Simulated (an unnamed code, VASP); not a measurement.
# Al (Al(100), strained): VASP beside the unnamed code, part 2 of 2

One calculation is typed for both programs; each brings its own data sets and cutoff. How far apart do they land?

VASP 6.6.1 and the unnamed code.

So far: Set-up; VASP: band structure, PBE.

## (3) the unnamed code: band structure, PBE

Level of this step: the unnamed code beside VASP: Kohn-Sham DFT, plane waves, PBE (unnamed code).

The unnamed code runs on its default PAW (the set named soft_2) files.

The same cell, functional, mesh and smearing now go to the unnamed code, which takes its cutoff from its data sets.

Contents of input.yaml:

```yaml
crystal:
  lattice:
    - [3.98808225, 0.0, 0.0]
    - [0.0, 3.98808225, 0.0]
    - [0.0, 0.0, 24.1503384518]
  atoms:
    - { symbol: Al, position: [0.0, 0.5, 0.3723817236] }
    - { symbol: Al, position: [0.5, 0.0, 0.3723817236] }
    - { symbol: Al, position: [0.0, 0.0, 0.457893147] }
    - { symbol: Al, position: [0.5, 0.5, 0.457893147] }
    - { symbol: Al, position: [0.0, 0.5, 0.542106853] }
    - { symbol: Al, position: [0.5, 0.0, 0.542106853] }
    - { symbol: Al, position: [0.0, 0.0, 0.6276182764] }
    - { symbol: Al, position: [0.5, 0.5, 0.6276182764] }
hamiltonian:
  xc: pbe
  pseudopotentials: { kind: paw }
kpoints:
  mp_grid: { grid: [8, 8, 1] }
  band_path:
    path:
      - [0.5, 0.5, 0.0]
      - [0.46154, 0.46154, 0.0]
      - [0.42308, 0.42308, 0.0]
      - [0.34615, 0.34615, 0.0]
      - [0.30769, 0.30769, 0.0]
      - [0.23077, 0.23077, 0.0]
      - [0.19231, 0.19231, 0.0]
      - [0.15385, 0.15385, 0.0]
      - [0.07692, 0.07692, 0.0]
      - [0.03846, 0.03846, 0.0]
      - [0.0, 0.0, 0.0]
      - [0.0, 0.03846, 0.0]
      - [0.0, 0.07692, 0.0]
      - [0.0, 0.15385, 0.0]
      - [0.0, 0.19231, 0.0]
      - [0.0, 0.26923, 0.0]
      - [0.0, 0.30769, 0.0]
      - [0.0, 0.38462, 0.0]
      - [0.0, 0.42308, 0.0]
      - [0.0, 0.46154, 0.0]
      - [0.0, 0.5, 0.0]
      - [0.03846, 0.5, 0.0]
      - [0.11538, 0.5, 0.0]
      - [0.15385, 0.5, 0.0]
      - [0.19231, 0.5, 0.0]
      - [0.26923, 0.5, 0.0]
      - [0.30769, 0.5, 0.0]
      - [0.38462, 0.5, 0.0]
      - [0.42308, 0.5, 0.0]
      - [0.5, 0.5, 0.0]
    npoints: 1
scf:
  occupations: { method: fermi_dirac, width: 0.1 }
  n_extra_bands: 10
efield:
  axis: 3
  dipole_correction: true
  ramp_width: 0.04
output:
  forces: true
  eigenvalues: true
```

The run is started by

```sh
dft run input.yaml --threads 4 --pin off --max-ram 9216MiB --backend cpu --events-out ev --progress --plain --runs-dir out
```

Numbers of over 12 decimals in the logs are rounded to 6 here.

The log of the run:

```text
scf.n_extra_bands = 10 over 12 filled bands (N_el = 24.0): the run solves 22 bands
Engine: dft, aarch64-unknown-linux-gnu
Pseudopotentials: kind: paw
Pseudopotential: Al, paw, valence charge 3, recommended cutoff 420 eV (normal), Al.paw
Functional definition: PBE
  parameter kappa = 0.804
  parameter beta = 0.066725
  exchange = pbe_x(kappa = kappa, mu = beta*pi^2/3)
  correlation = pbe_c(beta = beta)
Crystal: 8 atoms, lattice volume = 384.106 Å³
Basis set: ecut = 420 eV, 7505 PW (Γ), exchange–correlation on 54×54×324 points (8 copies of the dense FFT grid, shifted against one another)
Bands: 22, of which v1, the nominal top of the filled ones, is band 12 counted from 1 (11 counted from 0)
Symmetry: 16 space group operations
k-points: 15 of 64
Non-local potential: Al, projectors of the file, l = 0: 2, l = 1: 2, l = 2: 1
PAW form: soft (Blöchl's): semilocal exchange-correlation on the pseudo side does not see the compensation charge
PAW one-centre angular grid: Al, 110 points (default); XC on 64 Gauss nodes
Initial density: superposition of atomic densities (neutral atoms: chi_scale 0, normalization atom), corrected by the library's trained network
Initial wavefunctions: pseudopotential atomic-orbital guess
Functional: x = pbe(κ = 0.804, μ = 0.219515), c = pbe(β = 0.066725)
SCF iter   1: F=—  HF=-4298.243617 eV  |F-HF|=—  |Δ(HF+E_count)|=         —  Δρ=1.20e-3  dr2=4.81e-2  ethr=1.77e-3  p=0.000 e·Å  D=4.78e-14 V/Å  ΔV_dip=-0.00 eV  dr2_dipole=1.98e-7  V_vac-E_F(+/−)=4.22/4.22 eV  ⟨swp⟩=9.7  Hψ=2335  notcnv=0  defer=1
efield: sawtooth ramp at fractional position 0.9800 (placed from the atoms, in the widest stretch of the axis that holds none; the zero of the levels goes with the place), width 0.0400; the density the first Hamiltonian is built on has a dipole p = 0.000 e·Å; the dipole correction subtracts the counter field D = 4.78e-14 V/Å, which shifts the + side's vacuum level by -0.00 eV against the − side's; the planar-averaged density in the ramp window peaks in size at 2.2e-6 e/Å³
preconditioner: auto → LDOS  [metal: Δε(μ)=0.016 eV  Ē_g=6.638 eV  σ=0.100 eV  W_gap=0.04  n_scr=32 (ndim 8)  ℏωp=9.3 eV  f_vac=0.537  D(μ)=3.14/eV (n_scr^D=8)  β→1.0]
SCF iter   2: F=—  HF=-4298.238658 eV  |F-HF|=—  |Δ(HF+E_count)|=   4.96e-3  Δρ=3.82e-4  dr2=8.31e-4  ethr=2.00e-4  p=-0.000 e·Å  D=-2.73e-5 V/Å  ΔV_dip=0.00 eV  dr2_dipole=2.25e-7  V_vac-E_F(+/−)=4.26/4.26 eV  ⟨swp⟩=2.1  Hψ=495  notcnv=0  defer=2
SCF iter   3: F=—  HF=-4298.239027 eV  |F-HF|=—  |Δ(HF+E_count)|=   3.69e-4  Δρ=8.59e-5  dr2=2.02e-4  ethr=3.46e-6  p=0.000 e·Å  D=4.96e-6 V/Å  ΔV_dip=-0.00 eV  dr2_dipole=2.61e-8  V_vac-E_F(+/−)=4.27/4.28 eV  ⟨swp⟩=2.5  Hψ=623  notcnv=0  defer=2
SCF iter   4: F=—  HF=-4298.239018 eV  |F-HF|=—  |Δ(HF+E_count)|=   9.15e-6  Δρ=2.36e-5  dr2=8.80e-6  ethr=8.40e-7  p=-0.000 e·Å  D=-3.50e-6 V/Å  ΔV_dip=0.00 eV  dr2_dipole=3.35e-9  V_vac-E_F(+/−)=4.27/4.27 eV  ⟨swp⟩=2.3  Hψ=401  notcnv=0  defer=2
SCF iter   5: F=—  HF=-4298.239084 eV  |F-HF|=—  |Δ(HF+E_count)|=   6.60e-5  Δρ=5.67e-6  dr2=1.81e-7  ethr=3.67e-8  p=0.000 e·Å  D=3.85e-7 V/Å  ΔV_dip=-0.00 eV  dr2_dipole=1.35e-9  V_vac-E_F(+/−)=4.27/4.27 eV  ⟨swp⟩=2.6  Hψ=516  notcnv=0  defer=2
SCF iter   6: F=-4298.239084 eV  HF=-4298.239084 eV  |F-HF|=3.31e-9  |Δ(HF+E_count)|=   3.85e-7  Δρ=1.16e-6  dr2=2.91e-8  ethr=4.17e-10  p=-0.000 e·Å  D=-1.21e-6 V/Å  ΔV_dip=0.00 eV  dr2_dipole=6.91e-10  V_vac-E_F(+/−)=4.27/4.27 eV  ⟨swp⟩=12.1  Hψ=1847  notcnv=0
SCF 1 converged in 6 iterations: F = -4298.239084 eV  dr2 = 2.91e-8
  greatest PAW one-centre occupation: 0.476 electrons in one spin orbital (limit 2), on the Al atom at site 7 (counted from 0), in its partial waves of l = 0
NSCF: frozen V_eff on 30 k-points
efield: sawtooth ramp at fractional position 0.9800 (kept from the solve that this one continues, or follows in the run), width 0.0400; the density the first Hamiltonian is built on has a dipole p = -0.000 e·Å; the dipole correction subtracts the counter field D = -1.21e-6 V/Å, which shifts the + side's vacuum level by +0.00 eV against the − side's; the planar-averaged density in the ramp window peaks in size at 2.2e-7 e/Å³
SCF converged after 6 iterations
Free energy (F): -4298.239084 eV
Harris-Foulkes:  -4298.239084 eV  (|F-HF|=3.31e-9)
Internal energy: -4298.131430 eV  (E = F + TS)
E sigma→0 (E₀):  -4298.185257 eV
Entropy (-TS):   -0.107654 eV (-13.457 meV/atom)
Fermi energy:    -0.048329 eV
Dipole field:    D = -0.000027 V/Å  (p = -0.000057 e·Å, saw-weighted, corrected)
Work function:   Φ+ = 4.2668 eV   Φ− = 4.2662 eV
Levels:          The Fermi level and band energies are counted from a zero that moves with the ramp; work functions are not
--- Per-component energies (eV) ---
  E_band       = -98.230315
  E_kinetic    = 173.802101
  E_local      = -5663.971839  (includes V_loc(G=0)·N_el)
  E_nonlocal   = 84.210592
  E_hartree    = 2780.921215
  E_xc         = -312.880336
  E_vxc        = -224.885873  (∫ρ·V_xc dr)
  E_paw        = -3738.557162  (= ΣΔE_a)
  E_vpaw       = -29.218700  (= ΣTr[D̂ρ^β])
  E_aug_tail   = -0.000017  (compensation charges beyond the density's cutoff)
  E_efield     = 0.000000  (sawtooth field / dipole correction)
  E_vefield    = 0.000000  (∫n·V_field dr)
  E_ewald      = 2378.344015
  E_smearing   = -0.107654  (= −TS)
  E_closure    = 0.000000  (closes the sum)
  Σ components = -4298.239084   (vs F -4298.239084, Δ=0.00e0)
--- Forces (eV/Å), atoms counted from 1 ---
  atom   1  Al    -0.00000000    -0.00000000    -0.01322245
  atom   2  Al    -0.00000000     0.00000000    -0.01322245
  atom   3  Al     0.00000000     0.00000000    -0.01024969
  atom   4  Al     0.00000000     0.00000000    -0.01024969
  atom   5  Al    -0.00000000    -0.00000000     0.01029925
  atom   6  Al     0.00000000     0.00000000     0.01029925
  atom   7  Al     0.00000000    -0.00000000     0.01317018
  atom   8  Al     0.00000000    -0.00000000     0.01317018
  max |Σ_I F_I| component: 5.41e-6 eV/Å
--- Band table (eV; the first three rows and the last of 15) ---
  k-point 0: bands = [... 8 lower, -1.0953, -0.9458, -0.9458, 0.4757, 0.4757, 0.8181, 0.8181, 1.2225, ... 6 higher]
  k-point 1: bands = [... 8 lower, -0.9628, -0.7785, -0.5604, 0.5073, 0.9075, 0.9502, 1.3554, 1.9775, ... 6 higher]
  k-point 2: bands = [... 8 lower, -1.6381, -0.5651, -0.3907, 0.4987, 0.9954, 1.3467, 1.7384, 2.4211, ... 6 higher]
  k-point 14: bands = [... 8 lower, -2.8163, -2.8163, -2.8163, -2.8163, -0.0628, -0.0628, -0.0628, -0.0628, ... 6 higher]
```

The job ended after 6 s (4 threads of Arm Neoverse V1, shared host; peak memory 0.6 GiB).

In the SCF lines HF is the Harris–Foulkes energy and dr2 the Hartree energy of the density residual, in eV; the loop may stop once dr2 is under the threshold and the program's other checks hold. Hψ counts applications of the Hamiltonian.

## (4) Differences

Known differences besides the PAW data sets themselves: the cutoff is 420 eV in the unnamed code and 300 eV in VASP (PREC = Normal); VASP leaves aspherical gradient terms in its spheres out (LASPH is not set), the unnamed code keeps them. Total energies have different zeros and are not compared.

Compared:

| quantity | unnamed code | VASP | difference |
| --- | --- | --- | --- |
| work function, lower of the two faces (eV) | 4.27 | 4.27 | 0.00 |
| work function, higher of the two faces (eV) | 4.27 | 4.27 | 0.00 |

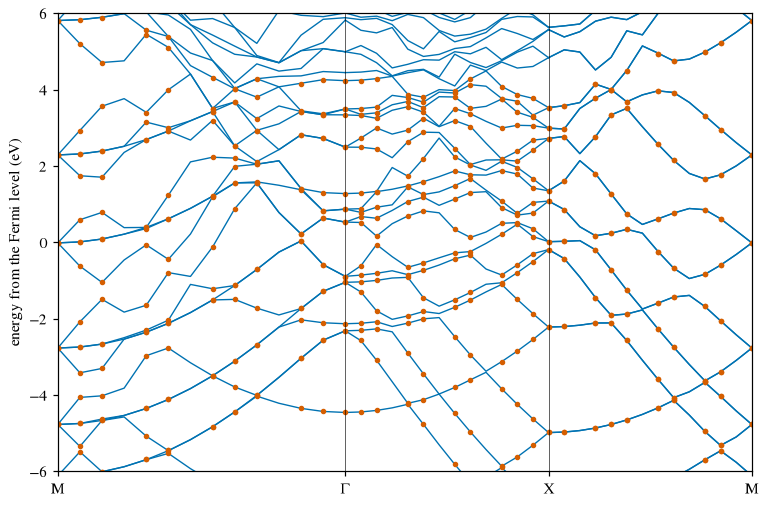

Bands from VASP (lines) and levels from the unnamed code (dots). Dots without a line are higher empty bands that the VASP plot leaves out.

At this near-relaxed geometry the largest component of a force difference is 3 meV/Å. Levels from 3 eV below to 2 eV above the Fermi level differ by 3 meV r.m.s. and 7 meV at most; each VASP level is matched to the nearest of the unnamed code, which flatters the figure a little.

## (5) Results

```
r.m.s. difference of levels near the Fermi level (band structure, PBE) : 3.0 meV
```

What this shows: The r.m.s. difference of levels near the Fermi level is 3.0 meV (band structure, PBE), within the 80 meV picked in this series as the mark of a large difference. How closely two codes agree says nothing of how well the functional describes the real material.

[Lines on the potential files, build, host, timing and source positions are cut from VASP's logs without a mark.]

[Logs are printed without paths, hosts, clocks, repeated set-up lines and the standing remarks that a program may print on its own settings, such as how far it seeks lower states.]

[Hosts, paths, dates, database ids (printed as entryN), source tags and the programs' standing remarks are cut or masked in the printed files.]
